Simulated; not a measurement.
# CH4GeOS: what the fields show

Input

```
crystal:
  periodic: [false, false, false]
  atoms:
    - { symbol: O, position_ang: [-0.7623, 0.1748, -1.4377] }
    - { symbol: C, position_ang: [-0.508, 0.5573, -0.1311] }
    - { symbol: S, position_ang: [-1.5529, -0.3257, 1.0104] }
    - { symbol: Ge, position_ang: [0.7954, -0.6504, 0.6676] }
    - { symbol: H, position_ang: [-0.0867, 0.6128, -2.0164] }
    - { symbol: H, position_ang: [-0.3707, 1.6575, 0.085] }
    - { symbol: H, position_ang: [1.5758, -0.1129, 1.8665] }
    - { symbol: H, position_ang: [1.0015, -1.9705, -0.1002] }
basis:
  gaussian: { orbitals: def2-SVP }
hamiltonian:
  xc: pbe0
  dispersion: d4
relax:
  f_tol: 0.02
  max_steps: 50
output:
  orbitals: {}
```

Run with:

```sh
dft run input.yaml --threads 2 --pin off --max-ram 3072MiB --backend cpu --events-out ev --progress --plain --runs-dir out
```

The fields are those of the relaxed geometry.

Level of theory: RKS PBE0-D4/def2-SVP.

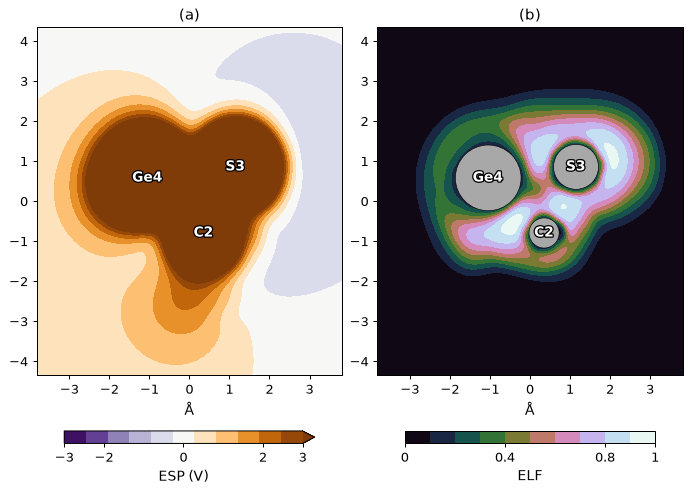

Figure 1. (a) electrostatic potential; (b) electron localisation function on the plane of atoms S3, C2 and Ge4. Grey discs cover the atomic cores in the ELF map.

Interpret the plot.

The section cuts through C, S and Ge sites.
C–S (1.83 Å): the ELF peaks at about 0.90 between the atoms, as expected for localised, covalent bonding.
C–Ge (1.96 Å): the ELF peaks at about 0.90 in the valence shell of C, 0.7 Å from its nucleus, and is about 0.65 at the midpoint.
Ge–S (2.21 Å): the ELF peaks at about 0.75 in the valence shell of S, 0.9 Å from its nucleus, and is about 0.60 at the midpoint.
The ELF also peaks beside S3, away from the bonds: lone-pair regions.
In this plane, outside the dense part of the molecule, the potential is most negative (−0.6 V) near S3.

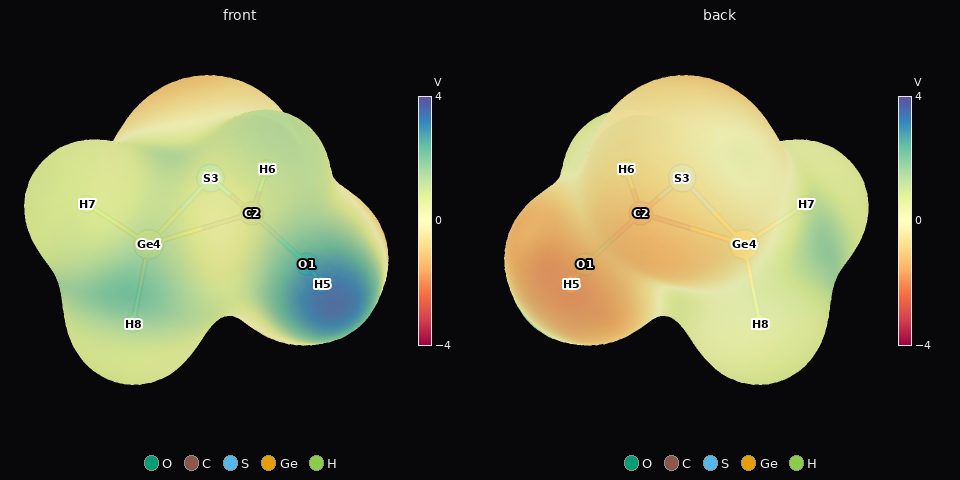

Figure 2. The electrostatic potential painted on the density surface at 0.004 e/bohr³, seen from the front and from behind; red is negative and blue positive.

Which sites attract a positive test charge, and which a negative one?

A positive charge is drawn to the negative regions and a negative charge to the positive ones. The most negative region (about −1.8 V) lies over O1, the most positive (about +3.4 V) over H5. O1 is a likely acceptor of a hydrogen bond.

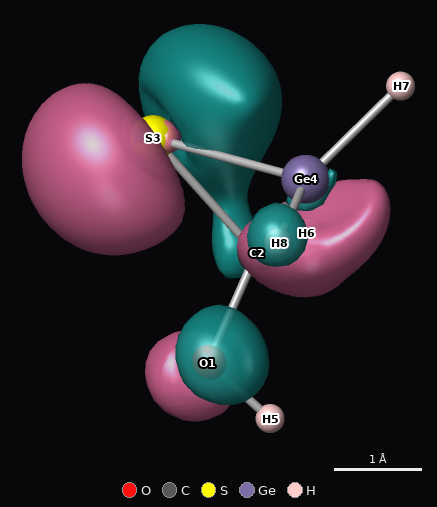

Figure 3. The HOMO−1 at ±0.15 Å⁻³ᐟ² (teal and pink are the two phases), seen at an oblique angle.

Where does this orbital lie, and at what energy?

It lies mainly on S3 (about 60 %), Ge4 (about 15 %), O1 (about 10 %) and C2 (about 10 %). Its energy is −6.95 eV.

The PBE0-D4/def2-SVP relaxation behind this (8 atoms in its input) took 15 s on 2 threads of Arm Neoverse V2, with a peak memory of 0.22 GiB. The host was shared, and the program was a development build.
